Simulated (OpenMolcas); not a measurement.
**CH₅GaO₂: single-point calculation (part 1 of 2)**

System: CH₅GaO₂, SMILES [CH3][Ga]([OH])[OH].
Method: CASPT2/cc-pVDZ (OpenMolcas 26.06).

A bond length was changed on purpose from its optimised value.

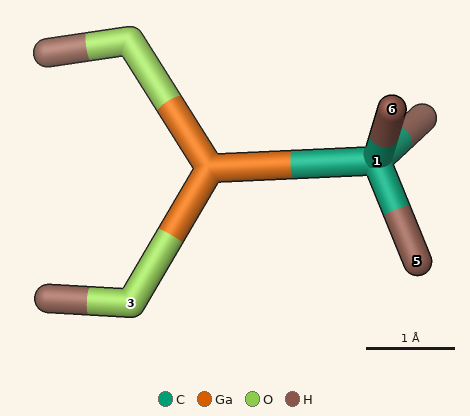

**Figure 1.** The input geometry (stick view, seen at a tilt; atoms are numbered from 1 in the order of the input). Sticks mark near contacts. Bond lengths as drawn: C–Ga 1.94 Å, C–H 1.09 to 1.25 Å, Ga–O 1.79 Å and H–O 0.96 Å.

Input
```
&GATEWAY
BASLIB = $CurrDir
COORD
9
angstrom
C        0.121452       0.848032      -1.263735
Ga      -0.040348      -0.072968       0.436765
O        0.219852      -1.840068       0.565065
O       -0.453748       0.814232       1.936665
H        0.259800       0.024500      -2.197900
H        0.987252       1.512332      -1.246235
H       -0.764648       1.457332      -1.446935
H        0.123152      -2.207068       1.445465
H       -0.508748       0.277032       2.728865
BASIS = cc-pVDZ
GROUP = NoSym
&SEWARD
&RASSCF
FILEORB = $CurrDir/step2.RasOrb
SPIN = 1
NACTEL = 4 0 0
INACTIVE = 27
RAS2 = 4
ORBLISTING = Nothing
ORBAPPEAR = Compact
&CASPT2
IPEA = 0
IMAGINARY = 0.1
FROZEN = 12
```

Launched with:
```bash
export MOLCAS_MEM=1860
pymolcas step4.input > step4.log
```

Log
```
--- Start Module: gateway ---

                                              &GATEWAY

                       available to each process: 1.9 GB of memory, 1 thread

 Basis Set     1 Label: C.CC-PVDZ
 Basis set is read from library:.
 basistype.tbl is not found

 Basis Set     2 Label: GA.CC-PVDZ
 Basis set is read from library:.
 basistype.tbl is not found

 Basis Set     3 Label: O.CC-PVDZ
 Basis set is read from library:.
 basistype.tbl is not found

 Basis Set     4 Label: H.CC-PVDZ
 Basis set is read from library:.
 basistype.tbl is not found

++    Symmetry information:
      ---------------------

                    Character Table for C1

                             E
                    a        1  x, y, xy, Rz, z, xz, Ry, yz, Rx, I
--

++    Basis set information:
      ----------------------

      Basis set label: C.CC-PVDZ.........

      Electronic valence basis set:
      ------------------
      Associated Effective Charge   6.000000 au
      Associated Actual Charge      6.000000 au
      Nuclear Model: Point charge

      Shell  nPrim  nBasis  Cartesian Spherical Contaminant
         s       9       3        X
         p       4       2        X
         d       1       1                 X

      Basis set label: GA.CC-PVDZ.........

      Electronic valence basis set:
      ------------------
      Associated Effective Charge  31.000000 au
      Associated Actual Charge     31.000000 au
      Nuclear Model: Point charge

      Shell  nPrim  nBasis  Cartesian Spherical Contaminant
         s      14       5        X
         p      11       4        X
         d       6       2                 X

      Basis set label: O.CC-PVDZ.........

      Electronic valence basis set:
      ------------------
      Associated Effective Charge   8.000000 au
      Associated Actual Charge      8.000000 au
      Nuclear Model: Point charge

      Shell  nPrim  nBasis  Cartesian Spherical Contaminant
         s       9       3        X
         p       4       2        X
         d       1       1                 X

      Basis set label: H.CC-PVDZ.........

      Electronic valence basis set:
      ------------------
      Associated Effective Charge   1.000000 au
      Associated Actual Charge      1.000000 au
      Nuclear Model: Point charge

      Shell  nPrim  nBasis  Cartesian Spherical Contaminant
         s       4       2        X
         p       1       1        X
--

++    Molecular structure info:
      -------------------------

                    ************************************************
                    **** Cartesian Coordinates / bohr, angstrom ****
                    ************************************************

     Center  Label                x              y              z                     x              y              z
        1      C1               0.229511       1.602548      -2.388113              0.121452       0.848032      -1.263735
        2      GA2             -0.076247      -0.137890       0.825366             -0.040348      -0.072968       0.436765
        3      O3               0.415460      -3.477225       1.067818              0.219852      -1.840068       0.565065
        4      O4              -0.857459       1.538675       3.659766             -0.453748       0.814232       1.936665
        5      H5               0.490951       0.046298      -4.153429              0.259800       0.024500      -2.197900
        6      H6               1.865636       2.857893      -2.355043              0.987252       1.512332      -1.246235
        7      H7              -1.444975       2.753958      -2.734311             -0.764648       1.457332      -1.446935
        8      H8               0.232724      -4.170754       2.731533              0.123152      -2.207068       1.445465
        9      H9              -0.961394       0.523515       5.156807             -0.508748       0.277032       2.728865

                    ***************************************
                    *    InterNuclear Distances / bohr    *
                    ***************************************

               1 C1            2 GA2           3 O3            4 O4            5 H5            6 H6
    1 C1       0.000000
    2 GA2      3.667296        0.000000
    3 O3       6.146717        3.384039        0.000000
    4 O4       6.145114        3.384522        5.787726        0.000000
    5 H5       2.367827        5.014383        6.299392        8.067926        0.000000
    6 H6       2.062496        4.781279        7.345251        6.733017        3.609573        0.000000
    7 H7       2.061432        4.786178        7.532931        6.535007        3.618443        3.333886
    8 H8       7.716334        4.471345        1.811718        5.886230        8.077928        8.828451
    9 H9       7.714168        4.470159        5.884002        1.811763        9.434911        8.358787

               7 H7            8 H8            9 H9
    7 H7       0.000000
    8 H8       8.980076        0.000000
    9 H9       8.214529        5.417013        0.000000

                    *******************************************
                    *    InterNuclear Distances / angstrom    *
                    *******************************************

               1 C1            2 GA2           3 O3            4 O4            5 H5            6 H6
    1 C1       0.000000
    2 GA2      1.940650        0.000000
    3 O3       3.252703        1.790756        0.000000
    4 O4       3.251854        1.791012        3.062733        0.000000
    5 H5       1.253000        2.653497        3.333494        4.269362        0.000000
    6 H6       1.091426        2.530144        3.886939        3.562959        1.910104        0.000000
    7 H7       1.090863        2.532737        3.986255        3.458177        1.914798        1.764216
    8 H8       4.083308        2.366134        0.958720        3.114859        4.274655        4.671815
    9 H9       4.082162        2.365506        3.113680        0.958744        4.992740        4.423280

               7 H7            8 H8            9 H9
    7 H7       0.000000
    8 H8       4.752052        0.000000
    9 H9       4.346941        2.866560        0.000000

                    **************************************
                    *    Valence Bond Angles / degree    *
                    **************************************
                          Atom centers                 Phi
                      5 H5       1 C1       6 H6       108.93
                      5 H5       1 C1       7 H7       109.37
                      6 H6       1 C1       7 H7       107.88
--

            Nuclear Potential Energy            286.98509174 au

--- Stop Module: gateway /rc=_RC_ALL_IS_WELL_ ---

--- Start Module: seward ---

                                              &SEWARD

                       available to each process: 1.9 GB of memory, 1 thread

               SEWARD will generate:
                  Multipole Moment integrals up to order  2
                  Kinetic Energy integrals
                  Nuclear Attraction integrals (point charge)
                  One-Electron Hamiltonian integrals
                  Velocity integrals
                  Orbital angular momentum around ( -0.0796  -0.1632   0.8688 )
                  Velocity quadrupole around ( -0.0796  -0.1632   0.8688 )
                  Two-Electron Repulsion integrals

                   Integrals are discarded if absolute value <: 1.00E-14
                   Integral cutoff threshold is set to       <: 1.00E-16

            Nuclear Potential Energy            286.98509174 au

      Basis set specifications :
      Symmetry species         a
      Basis functions           94

--- Stop Module: seward /rc=_RC_ALL_IS_WELL_ ---
--- Module seward spent 2 seconds ---

--- Start Module: rasscf ---

                                              &RASSCF

                       available to each process: 1.9 GB of memory, 1 thread

      Header of the ONEINT file:
      --------------------------

      OrdInt status: non-squared

      Cartesian coordinates in angstrom:
      -----------------------------------------------------
      No.  Label        X            Y            Z
      -----------------------------------------------------
       1   C1         0.12145200   0.84803200  -1.26373500
       2   GA2       -0.04034800  -0.07296800   0.43676500
       3   O3         0.21985200  -1.84006800   0.56506500
       4   O4        -0.45374800   0.81423200   1.93666500
       5   H5         0.25980000   0.02450000  -2.19790000
       6   H6         0.98725200   1.51233200  -1.24623500
       7   H7        -0.76464800   1.45733200  -1.44693500
       8   H8         0.12315200  -2.20706800   1.44546500
       9   H9        -0.50874800   0.27703200   2.72886500
      -----------------------------------------------------
      Nuclear repulsion energy =  286.98509174

++    Wave function specifications:
      -----------------------------

      Number of closed shell electrons          54
      Number of electrons in active shells       4
      Max number of holes in RAS1 space          0
      Max nr of electrons in RAS3 space          0
      Number of inactive orbitals               27
      Number of active orbitals                  4
      Number of secondary orbitals              63
      Spin quantum number                      0.0
      State symmetry                             1
--

++    Orbital specifications:
      -----------------------

      Symmetry species                           1
                                                 a
      Frozen orbitals                            0
      Inactive orbitals                         27
      Active orbitals                            4
      RAS1 orbitals                              0
      RAS2 orbitals                              4
      RAS3 orbitals                              0
      Secondary orbitals                        63
      Deleted orbitals                           0
      Number of basis functions                 94
--

++    CI expansion specifications:
      ----------------------------

      Number of CSFs                            20
      Number of spin combinations               21
      Number of determinants                    36
      Number of root(s) required                 1
      Root chosen for geometry opt.              1
      CI root used                               1

      highest root included in the CI            1
      max. size of the explicit Hamiltonian     20
--

++    Optimization specifications:
      ----------------------------

      RASSCF algorithm: Conventional
      Maximum number of macro iterations       200
      Maximum number of SX iterations          100
      Threshold for RASSCF energy            1.000E-08
      Threshold for max MO rotation          1.000E-01
      Threshold for max BLB element          1.000E-04
      Level shift parameter                  5.000E-01
      Make Quasi-Newton update
--

      The MO-coefficients are taken from the file:
      step2.RasOrb
      Title: RASSCF average (pseudo-natural) orbitals

      Total molecular charge    0.00
```

Cost: the OpenMolcas run behind this (9 atoms in its input) took 8.7 s of wall time on one thread of Intel Xeon 6975P-C (Granite Rapids). The host was shared with other jobs.
